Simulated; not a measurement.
# KI (model cell, started as layered BN type): from the cell to its phonons

How does KI (model cell, started as layered BN type) vibrate, and is this structure a minimum?

Method: DFT PBEsol, scalar-relativistic, plane waves, PAW; PAW set soft_1.

The structure was built from a prototype and need not be the compound's stable phase.

## Step 1: The structure

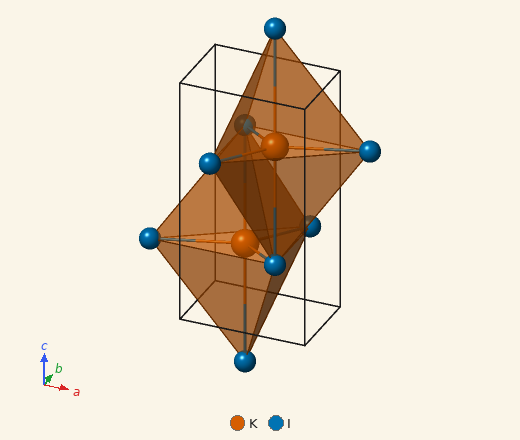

Start, viewed slightly off an axis; potassium orange, iodine blue. Some periodic images of atoms are drawn too.

## Step 2: Relaxation

The cell and atoms are relaxed, since residual forces and stress would shift the frequencies.

File input.yaml:

```yaml
crystal:
  lattice:
    - [5.70468, 0.0, 0.0]
    - [-2.85234, 4.9404, 0.0]
    - [0.0, 0.0, 8.234]
  atoms:
    - { symbol: K, position: [0.333333, 0.666667, 0.25] }
    - { symbol: K, position: [0.666667, 0.333333, 0.75] }
    - { symbol: I, position: [0.666667, 0.333333, 0.25] }
    - { symbol: I, position: [0.333333, 0.666667, 0.75] }
kpoints:
  mp_grid: { grid: [6, 6, 4] }
hamiltonian:
  xc: pbesol
  pseudopotentials: { kind: paw, paw: { folder: soft_1 }, xc_functional: pbe }
scf:
  occupations: { method: gaussian, width: 0.02 }
output:
  forces: true
  stress: true
  eigenvalues: true
relax:
  adjacent_minimum: "off"
  f_tol: 0.005
  max_steps: 80
  cell: { stress_tol: 0.05 }
```

Run with:

```
dft run input.yaml --threads 4 --pin off --max-ram 10240MiB --backend cpu --events-out ev --progress --plain --runs-dir out
```

Numbers of over 12 decimals in the logs are rounded to 6 here.

Output:

```text
Warning: the atoms were moved onto the symmetric positions of the space group found under crystal.symmetry.tolerance 1.0e-5 (fractional; no operation is sought that the atoms, as they stand in a round, miss by more than twice it, and no atom is moved by as much as it), and the run uses the moved positions. Before a round's move an operation carried an atom to 5.70e-6 Å from where it should land, the largest such dist [...]
Engine: dft, x86_64-unknown-linux-gnu
Pseudopotentials: kind: paw
Pseudopotential: K, paw, valence charge 9, recommended cutoff 420 eV (normal), soft_1/K.paw
Pseudopotential: I, paw, valence charge 17, recommended cutoff 420 eV (normal), soft_1/I.paw
Functional definition: PBEsol
  exchange = pbesol_x
  correlation = pbesol_c
Crystal: 4 atoms, lattice volume = 232.062 Å³
Basis set: ecut = 420 eV, 4563 PW (Γ), exchange–correlation on 80×80×120 points (8 copies of the dense FFT grid, shifted against one another)
Bands: 32, of which v1, the nominal top of the filled ones, is band 26 counted from 1 (25 counted from 0)
Symmetry: 24 space group operations
Space group: P63/mmc (ITA 194), of the structure as read, at distance tolerance 6.1e-5 Å
k-points: 21 of 144
Non-local potential: K, projectors of the file, l = 0: 3, l = 1: 2, l = 2: 2
Non-local potential: I, projectors of the file, l = 0: 2, l = 1: 2, l = 2: 2, l = 3: 1
PAW form: soft (Blöchl's): semilocal exchange-correlation on the pseudo side does not see the compensation charge
PAW frozen core: K, regenerated for the run's functional, and the local potential with it (the file was generated under x = pbe(κ = 0.804, μ = 0.219515), c = pbe(β = 0.066725))
PAW frozen core: I, regenerated for the run's functional, and the local potential with it (the file was generated under x = pbe(κ = 0.804, μ = 0.219515), c = pbe(β = 0.066725))
PAW one-centre angular grid: K, 110 points (default); XC on 64 Gauss nodes
PAW one-centre angular grid: I, 590 points (default); XC on 64 Gauss nodes
Initial density: superposition of atomic densities (chi_scale 0.1, normalization cell, long waves kept (reshape's long-wave potential 0.00 eV rms))
Initial wavefunctions: pseudopotential atomic-orbital guess
Functional: x = pbesol(κ = 0.804, μ = 0.123457), c = pbesol(β = 0.046)
SCF iter   1: F=—  HF=-17904.585768 eV  |F-HF|=—  |Δ(HF+E_count)|=         —  Δρ=3.57e-2  dr2=5.64e0  ethr=3.10e-3  ⟨swp⟩=10.9  Hψ=3979  notcnv=0
preconditioner: auto → Resta (q_TF=auto, 2.126 Å⁻¹)  ε∞=2.6  [insulator: Δε(μ)=2.238 eV  Ē_g=7.746 eV  σ=0.020 eV  W_gap=1.00  n_scr=34 (ndim 8)  ℏωp=9.8 eV  f_vac=0.196  D(μ)=0.00/eV (n_scr^D=0)  ε∞_Penn≈2.6]
SCF iter   2: F=—  HF=-17902.429616 eV  |F-HF|=—  |Δ(HF+E_count)|=    2.16e0  Δρ=1.13e-2  dr2=6.97e-1  ethr=3.10e-3  ⟨swp⟩=5.8  Hψ=1997  notcnv=0  defer=33
SCF iter   3: F=—  HF=-17902.191048 eV  |F-HF|=—  |Δ(HF+E_count)|=   2.39e-1  Δρ=4.32e-3  dr2=8.30e-2  ethr=1.34e-3  ⟨swp⟩=4.0  Hψ=1205  notcnv=0  defer=33
SCF iter   4: F=—  HF=-17902.199593 eV  |F-HF|=—  |Δ(HF+E_count)|=   8.55e-3  Δρ=1.03e-3  dr2=7.37e-3  ethr=1.60e-4  ⟨swp⟩=4.0  Hψ=1070  notcnv=0  defer=33
SCF iter   5: F=—  HF=-17902.202993 eV  |F-HF|=—  |Δ(HF+E_count)|=   3.40e-3  Δρ=3.54e-4  dr2=6.68e-4  ethr=1.42e-5  ⟨swp⟩=4.7  Hψ=1389  notcnv=0  defer=33
SCF iter   6: F=—  HF=-17902.205185 eV  |F-HF|=—  |Δ(HF+E_count)|=   2.19e-3  Δρ=9.78e-5  dr2=4.43e-5  ethr=1.28e-6  ⟨swp⟩=3.8  Hψ=1005  notcnv=0  defer=33
SCF iter   7: F=—  HF=-17902.205459 eV  |F-HF|=—  |Δ(HF+E_count)|=   2.74e-4  Δρ=1.87e-5  dr2=1.71e-6  ethr=8.52e-8  ⟨swp⟩=2.4  Hψ=1031  notcnv=0  defer=33
SCF iter   8: F=-17902.205480 eV  HF=-17902.205479 eV  |F-HF|=2.94e-7  |Δ(HF+E_count)|=   2.03e-5  Δρ=4.60e-6  dr2=6.73e-8  ethr=1.92e-10  ⟨swp⟩=14.7  Hψ=4723  notcnv=0
SCF 1 converged in 8 iterations: F = -17902.205480 eV  dr2 = 6.73e-8
  greatest PAW one-centre occupation: 0.999 electrons in one spin orbital (limit 2), on the I atom at site 3 (counted from 0), in its partial waves of l = 2
relax step   1: F+E_penalty+E_count = -17902.20547977 eV  Δ(F+E_penalty+E_count) = +0.000e0 eV  max|allowed force component| = 4.221e-17 eV/Å  Δτ_max = 0.0000 Å  P = +0.150 GPa  Ω = 232.062 Å³  (8 SCF iters, dr2 threshold 1.00e-7 eV, accepted)
Crystal: 4 atoms, lattice volume = 230.484 Å³
Basis set: ecut = 420 eV, 4539 PW (Γ), exchange–correlation on 80×80×120 points (8 copies of the dense FFT grid, shifted against one another)
Initial density: handed on by an earlier stage of this run
Initial wavefunctions: those handed on with the density
iter 1 solved again at ethr=3.73e-6 eV; its pass at ethr=3.10e-3 eV (dr2=1.94e-3 eV) is discarded
SCF iter   1: F=—  HF=-17902.282212 eV  |F-HF|=—  |Δ(HF+E_count)|=         —  Δρ=7.16e-4  dr2=1.90e-3  ethr=3.73e-6  ⟨swp⟩=3.2  Hψ=4807  notcnv=0
preconditioner: auto → Resta (q_TF=auto, 2.129 Å⁻¹)  ε∞=2.0  [insulator: Δε(μ)=3.651 eV  Ē_g=13.013 eV  σ=0.020 eV  W_gap=1.00  n_scr=34 (ndim 8)  ℏωp=12.9 eV  f_vac=0.315  D(μ)=0.00/eV (n_scr^D=0)  ε∞_Penn≈2.0]
SCF iter   2: F=—  HF=-17902.281807 eV  |F-HF|=—  |Δ(HF+E_count)|=   4.05e-4  Δρ=3.64e-4  dr2=4.84e-4  ethr=3.66e-6  ⟨swp⟩=2.0  Hψ=754  notcnv=0
SCF iter   3: F=—  HF=-17902.281753 eV  |F-HF|=—  |Δ(HF+E_count)|=   5.40e-5  Δρ=7.46e-5  dr2=1.76e-5  ethr=9.30e-7  ⟨swp⟩=2.0  Hψ=1004  notcnv=0
SCF iter   4: F=—  HF=-17902.281788 eV  |F-HF|=—  |Δ(HF+E_count)|=   3.47e-5  Δρ=2.73e-5  dr2=2.38e-6  ethr=3.39e-8  ⟨swp⟩=2.0  Hψ=1218  notcnv=0
SCF iter   5: F=-17902.281789 eV  HF=-17902.281788 eV  |F-HF|=2.06e-7  |Δ(HF+E_count)|=   5.47e-7  Δρ=6.99e-6  dr2=1.24e-7  ethr=7.69e-10  ⟨swp⟩=8.2  Hψ=3122  notcnv=0
SCF 2 converged in 5 iterations: F = -17902.281789 eV  dr2 = 1.24e-7
relax step   2: F+E_penalty+E_count = -17902.28178855 eV  Δ(F+E_penalty+E_count) = -7.631e-2 eV  max|allowed force component| = 3.701e-17 eV/Å  Δτ_max = 0.0000 Å  P = -0.062 GPa  Ω = 230.484 Å³  energy of the carried Pulay correction = +6.651e-5 eV  (5 SCF iters, dr2 threshold 4.00e-7 eV, accepted)
Crystal: 4 atoms, lattice volume = 223.875 Å³
Basis set: ecut = 420 eV, 4369 PW (Γ), exchange–correlation on 80×80×120 points (8 copies of the dense FFT grid, shifted against one another)
iter 1 solved again at ethr=1.62e-5 eV; its pass at ethr=3.10e-3 eV (dr2=8.42e-3 eV) is discarded
SCF iter   1: F=—  HF=-17902.391451 eV  |F-HF|=—  |Δ(HF+E_count)|=         —  Δρ=1.34e-3  dr2=8.13e-3  ethr=1.62e-5  ⟨swp⟩=3.1  Hψ=4788  notcnv=0
preconditioner: auto → Resta (q_TF=auto, 2.139 Å⁻¹)  ε∞=2.0  [insulator: Δε(μ)=3.664 eV  Ē_g=13.051 eV  σ=0.020 eV  W_gap=1.00  n_scr=34 (ndim 8)  ℏωp=13.1 eV  f_vac=0.299  D(μ)=0.00/eV (n_scr^D=0)  ε∞_Penn≈2.0]
SCF iter   2: F=—  HF=-17902.389143 eV  |F-HF|=—  |Δ(HF+E_count)|=   2.31e-3  Δρ=6.43e-4  dr2=1.65e-3  ethr=1.56e-5  ⟨swp⟩=2.9  Hψ=961  notcnv=0
SCF iter   3: F=—  HF=-17902.388774 eV  |F-HF|=—  |Δ(HF+E_count)|=   3.68e-4  Δρ=1.56e-4  dr2=1.11e-4  ethr=3.18e-6  ⟨swp⟩=3.0  Hψ=1302  notcnv=0
SCF iter   4: F=—  HF=-17902.388815 eV  |F-HF|=—  |Δ(HF+E_count)|=   4.06e-5  Δρ=4.44e-5  dr2=9.55e-6  ethr=2.13e-7  ⟨swp⟩=2.9  Hψ=1218  notcnv=0
SCF iter   5: F=—  HF=-17902.388820 eV  |F-HF|=—  |Δ(HF+E_count)|=   5.30e-6  Δρ=1.01e-5  dr2=4.76e-7  ethr=1.84e-8  ⟨swp⟩=3.0  Hψ=1241  notcnv=0
SCF iter   6: F=-17902.388822 eV  HF=-17902.388822 eV  |F-HF|=1.26e-7  |Δ(HF+E_count)|=   1.35e-6  Δρ=3.72e-6  dr2=4.39e-8  ethr=7.69e-10  ⟨swp⟩=8.1  Hψ=3109  notcnv=0
SCF 3 converged in 6 iterations: F = -17902.388822 eV  dr2 = 4.39e-8
relax step   3: F+E_penalty+E_count = -17902.38882177 eV  Δ(F+E_penalty+E_count) = -1.070e-1 eV  max|allowed force component| = 1.272e-17 eV/Å  Δτ_max = 0.0000 Å  P = -0.154 GPa  Ω = 223.875 Å³  energy of the carried Pulay correction = +3.162e-4 eV  (6 SCF iters, dr2 threshold 4.00e-7 eV, accepted)
[...]
relax step   4: F+E_penalty+E_count = -17902.46778907 eV  Δ(F+E_penalty+E_count) = -7.897e-2 eV  max|allowed force component| = 2.776e-17 eV/Å  Δτ_max = 0.0000 Å  P = -0.035 GPa  Ω = 216.016 Å³  energy of the carried Pulay correction = +6.171e-4 eV  (6 SCF iters, dr2 threshold 4.00e-7 eV, accepted)
[...]
relax step   5: F+E_penalty+E_count = -17902.48853643 eV  Δ(F+E_penalty+E_count) = -2.075e-2 eV  max|allowed force component| = 1.503e-17 eV/Å  Δτ_max = 0.0000 Å  P = -0.079 GPa  Ω = 217.104 Å³  energy of the carried Pulay correction = +5.916e-4 eV  (5 SCF iters, dr2 threshold 4.00e-7 eV, accepted)
[...]
relax step   6: F+E_penalty+E_count = -17902.48934544 eV  Δ(F+E_penalty+E_count) = -8.090e-4 eV  max|allowed force component| = 1.793e-17 eV/Å  Δτ_max = 0.0000 Å  P = +0.009 GPa  Ω = 214.856 Å³  energy of the carried Pulay correction = +6.729e-4 eV  (6 SCF iters, dr2 threshold 2.97e-8 eV, accepted)
Basis set: ecut = 420 eV, 4163 PW (Γ), exchange–correlation on 80×80×96 points (8 copies of the dense FFT grid, shifted against one another)
Initial wavefunctions: pseudopotential atomic-orbital guess (no wavefunctions were taken with the density)
iter 1 solved again at ethr=6.19e-7 eV; its pass at ethr=3.10e-3 eV (dr2=3.22e-4 eV) is discarded
SCF iter   1: F=—  HF=-17902.484326 eV  |F-HF|=—  |Δ(HF+E_count)|=         —  Δρ=1.92e-4  dr2=3.33e-6  ethr=6.19e-7  ⟨swp⟩=3.5  Hψ=5488  notcnv=0
preconditioner: auto → Resta (q_TF=auto, 2.154 Å⁻¹)  ε∞=2.0  [insulator: Δε(μ)=3.783 eV  Ē_g=13.110 eV  σ=0.020 eV  W_gap=1.00  n_scr=28 (ndim 8)  ℏωp=13.4 eV  f_vac=0.293  D(μ)=0.00/eV (n_scr^D=0)  ε∞_Penn≈2.0]
SCF iter   2: F=—  HF=-17902.487177 eV  |F-HF|=—  |Δ(HF+E_count)|=   2.85e-3  Δρ=9.69e-5  dr2=7.67e-7  ethr=6.41e-9  ⟨swp⟩=3.2  Hψ=1295  notcnv=0
SCF iter   3: F=—  HF=-17902.488887 eV  |F-HF|=—  |Δ(HF+E_count)|=   1.71e-3  Δρ=1.43e-5  dr2=8.34e-8  ethr=1.48e-9  ⟨swp⟩=3.1  Hψ=1189  notcnv=0
SCF iter   4: F=—  HF=-17902.488936 eV  |F-HF|=—  |Δ(HF+E_count)|=   4.86e-5  Δρ=1.65e-6  dr2=4.83e-9  ethr=1.60e-10  ⟨swp⟩=2.0  Hψ=1273  notcnv=0
SCF iter   5: F=—  HF=-17902.488936 eV  |F-HF|=—  |Δ(HF+E_count)|=   6.98e-8  Δρ=4.01e-7  dr2=5.89e-10  ethr=9.28e-12  ⟨swp⟩=2.0  Hψ=1218  notcnv=0
SCF iter   6: F=—  HF=-17902.488936 eV  |F-HF|=—  |Δ(HF+E_count)|=   1.15e-8  Δρ=1.58e-7  dr2=1.94e-10  ethr=1.13e-12  ⟨swp⟩=3.0  Hψ=1236  notcnv=0
SCF iter   7: F=-17902.488936 eV  HF=-17902.488936 eV  |F-HF|=2.36e-10  |Δ(HF+E_count)|=  9.60e-10  Δρ=6.84e-8  dr2=3.53e-11  ethr=1.00e-12  ⟨swp⟩=4.4  Hψ=2814  notcnv=0
SCF 7 converged in 7 iterations: F = -17902.488936 eV  dr2 = 3.53e-11
relax step   7: F+E_penalty+E_count = -17902.48893561 eV  Δ(F+E_penalty+E_count) = +4.098e-4 eV  max|allowed force component| = 2.024e-17 eV/Å  Δτ_max = 0.0000 Å  P = +0.007 GPa  Ω = 214.856 Å³  stress off target by 1.32e-2 GPa  SCF on the basis re-selected at this cell (its energy is not comparable with the rows above)  (7 SCF iters)
basis re-selected at this cell: Δ(F+E_penalty+E_count) = +4.098e-4 eV, ΔP = -0.002 GPa vs the last step (what re-selecting the basis moved, of the pressure what is left beyond the Pulay correction that the steps carried, after the strain that the cell walked since its last selection, with what the two solves' SCF thresholds leave and, on support functions, any second-order correction that the steps lacked; it is no measure of the basis error at this ecutwfc). The dense FFT grid was sized anew with the basis: this SCF ran on 40×40×48 points, the steps before it on 40×40×60, so part of this shift can come from that change (see relax.cell in the input reference). [rest of the remark cut]
SCF converged after 7 iterations
Free energy (F): -17902.488936 eV
Harris-Foulkes:  -17902.488936 eV  (|F-HF|=2.36e-10)
Internal energy: -17902.488936 eV  (E = F + TS)
E sigma→0 (E₀):  -17902.488936 eV
Fermi energy:    2.725163 eV
--- Per-component energies (eV) ---
  E_band       = -1115.938561
  E_kinetic    = 828.279345
  E_local      = -6848.825044  (includes V_loc(G=0)·N_el)
  E_nonlocal   = 265.009228
  E_hartree    = 2956.181802
  E_xc         = -481.522832
  E_vxc        = -549.673631  (∫ρ·V_xc dr)
  E_paw        = -10934.731345  (= ΣΔE_a)
  E_vpaw       = -723.086675  (= ΣTr[D̂ρ^β])
  E_aug_tail   = -0.004981  (compensation charges beyond the density's cutoff)
  E_ewald      = -3687.915151
  E_core_change = 1.040042  (= ΣΔE_core)
  E_smearing   = -0.000000  (= −TS)
  E_closure    = 0.000000  (closes the sum)
  Σ components = -17902.488936   (vs F -17902.488936, Δ=0.00e0)
--- Forces (eV/Å), atoms counted from 1 ---
  atom   1  K      0.00000000    -0.00000000    -0.00000000
  atom   2  K     -0.00000000     0.00000000     0.00000000
  atom   3  I      0.00000000     0.00000000     0.00000000
  atom   4  I      0.00000000    -0.00000000    -0.00000000
  max |Σ_I F_I| component: 4.63e-18 eV/Å
--- Stress (GPa, compression-positive) ---
        0.003566       0.000000       0.000000
        0.000000       0.003566       0.000000
        0.000000       0.000000       0.013204
  P = ⅓ Tr σ = 0.0068 GPa (0.068 kbar)
--- Band table (eV; the first three rows and the last of 21) ---
  k-point 0: bands = [... 22 lower, 0.2388, 0.5122, 0.5122, 0.8265, 4.6239, 6.6756, 7.0943, 7.0943, ... 2 higher]
  k-point 1: bands = [... 22 lower, 0.2700, 0.4619, 0.4619, 0.5113, 5.0332, 6.5352, 7.3075, 7.3075, ... 2 higher]
  k-point 2: bands = [... 22 lower, 0.3566, 0.3566, 0.3566, 0.3566, 5.8242, 5.8242, 7.7883, 7.7883, ... 2 higher]
  k-point 20: bands = [... 22 lower, 0.2946, 0.2946, 0.5898, 0.5898, 6.4821, 6.4821, 7.3191, 7.3191, ... 2 higher]
--- Relaxed structure (6 steps of the walk, 6 accepted, 1 SCFs on fresh bases) ---
  F+E_penalty+E_count = -17902.48893561 eV   max|allowed force component| = 2.024e-17 eV/Å   (the final SCF, on the basis selected at the relaxed cell)
  cell:  # Å, volume = 214.8560 Å³
    - [5.975141, 0, 0]
    - [-2.987570, 5.174624, -9.932651698900514e-18]
    - [0.0, -1.6554423183303872e-17, 6.948972]
  atoms:
    - { symbol: K, position: [0.333333, 0.666667, 0.25] }
    - { symbol: K, position: [0.666667, 0.333333, 0.75] }
    - { symbol: I, position: [0.666667, 0.333333, 0.25] }
    - { symbol: I, position: [0.333333, 0.666667, 0.75] }
```

Run time: 23 s. Hardware: 4 threads of Intel Xeon Platinum 8259CL at 2.50GHz (Skylake/Cascade Lake), shared host; peak memory 0.69 GiB; 82 s of CPU time.

Relaxation path:

```tsv
step	energy less that of the first step (eV)	largest force component (eV/Å)	pressure (GPa)	volume (Å³)
1	0.0000	0.0000	0.15	232.06
2	-0.0763	0.0000	-0.06	230.48
3	-0.1833	0.0000	-0.15	223.88
4	-0.2623	0.0000	-0.04	216.02
5	-0.2831	0.0000	-0.08	217.10
6	-0.2839	0.0000	0.01	214.86
7*	-0.2835	0.0000	0.01	214.86
```

Relaxation steps marked * repeat the geometry before them on a plane-wave basis chosen anew for their cell, so energy and pressure can jump there.

The run keeps the 24 symmetry operations that it works with, so distortions that break them were not tested.

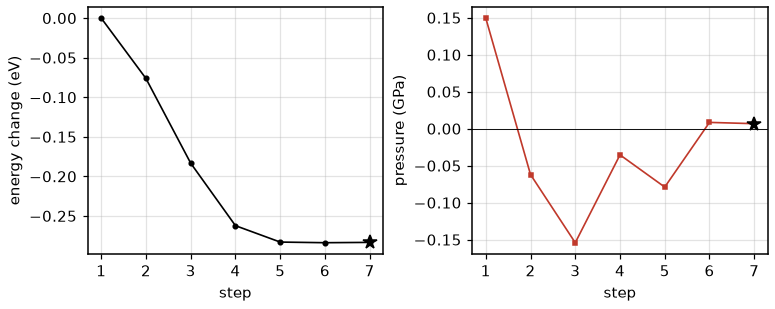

Energy and pressure along the relaxation. Stars mark steps on a basis chosen anew.

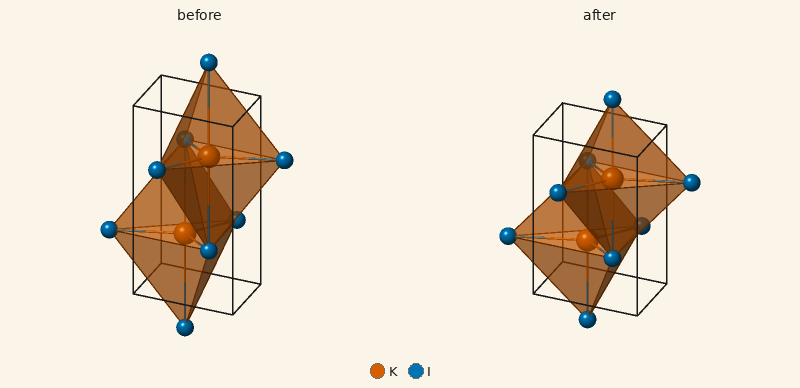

Before and after, at one scale.

```tsv
cell as run	before	after	change
a (Å)	5.705	5.975	+4.7 %
b (Å)	5.705	5.975	+4.7 %
c (Å)	8.234	6.949	-15.6 %
volume (Å³/atom)	58.02	53.71	-7.4 %
```

Final coordinates:

```cif
data_structure
_symmetry_space_group_name_H-M 'P 1'
_symmetry_Int_Tables_number 1
_cell_length_a 5.9751
_cell_length_b 5.9751
_cell_length_c 6.9490
_cell_angle_alpha 90.000
_cell_angle_beta 90.000
_cell_angle_gamma 120.000
_cell_volume 214.86
loop_
_atom_site_label
_atom_site_type_symbol
_atom_site_fract_x
_atom_site_fract_y
_atom_site_fract_z
_atom_site_occupancy
K1 K 0.33333 0.66667 0.25000 1
K2 K 0.66667 0.33333 0.75000 1
I3 I 0.66667 0.33333 0.25000 1
I4 I 0.33333 0.66667 0.75000 1
```

This step gave:

```
pressure           : 0.006779 GPa
gap on the k-mesh  : 3.797 eV
volume per atom    : 53.71 Å³
direct gap on mesh : 3.797 eV
```

In this step the volume went from 58.02 to 53.71 Å³/atom.

## Step 3: Tight relaxation

Phonons need a cell at rest on their own settings, so the relaxation is repeated with tight tolerances on forces and stress, using the mesh and the filling of the phonon run that follows.

input.yaml, the sections that differ from step 2:

```yaml
crystal:
  lattice:
    - [5.9751405623, 0.0, 0.0]
    - [-2.9875702811, 5.1746235181, 0.0]
    - [0.0, 0.0, 6.948971621]
  atoms:
    - { symbol: K, position: [0.3333333333, 0.6666666667, 0.25] }
    - { symbol: K, position: [0.6666666667, 0.3333333333, 0.75] }
    - { symbol: I, position: [0.6666666667, 0.3333333333, 0.25] }
    - { symbol: I, position: [0.3333333333, 0.6666666667, 0.75] }
scf:
  occupations: { method: fixed }
relax:
  adjacent_minimum: "off"
  f_tol: 0.001
  max_steps: 60
  cell: { stress_tol: 0.01 }
# kpoints, hamiltonian, output: as in step 2
```

Output:

```text
[...]
Crystal: 4 atoms, lattice volume = 214.856 Å³
Basis set: ecut = 420 eV, 4163 PW (Γ), exchange–correlation on 80×80×96 points (8 copies of the dense FFT grid, shifted against one another)
Bands: 32, of which v1, the nominal top of the filled ones, is band 26 counted from 1 (25 counted from 0)
Symmetry: 24 space group operations
[...]
k-points: 21 of 144
[...]
--- Relaxed structure (2 steps of the walk, 2 accepted, 1 SCFs on fresh bases) ---
[...]
cell:  # Å, volume = 214.9151 Å³
    - [5.975466, -2.8869215422389074e-11, 0.0]
    - [-2.987733, 5.174906, 0.0]
    - [0.0, 0.0, 6.950125]
  atoms:
    - { symbol: K, position: [0.333333, 0.666667, 0.25] }
    - { symbol: K, position: [0.666667, 0.333333, 0.750000] }
    - { symbol: I, position: [0.666667, 0.333333, 0.25] }
    - { symbol: I, position: [0.333333, 0.666667, 0.750000] }
[key lines of the parts left out:]
SCF converged after 6 iterations
Free energy (F): -17902.488939 eV
Fermi energy:    0.824679 eV
P = ⅓ Tr σ = 0.0041 GPa (0.041 kbar)
```

The job ended after 8.6 s (4 threads; peak memory 0.65 GiB).

Little changed from the start: no atom moved by 0.005 Å and no cell edge by 0.1 %.

This step gave:

| Property | Result |
| --- | --- |
| pressure | 0.004068 GPa |
| volume per atom | 53.73 Å³ |

The forces vanish by symmetry and the pressure is 0.004 GPa, within the tolerances set. The cell now holds 53.73 Å³/atom.

(Part 1 of 3 ends here.)

[Logs are printed without paths, hosts, clocks, repeated set-up lines and the standing remarks that a program may print on its own settings, such as how far it seeks lower states.]

[Hosts, paths, dates, database ids (printed as entryN), source tags and the programs' standing remarks are cut or masked in the printed files.]
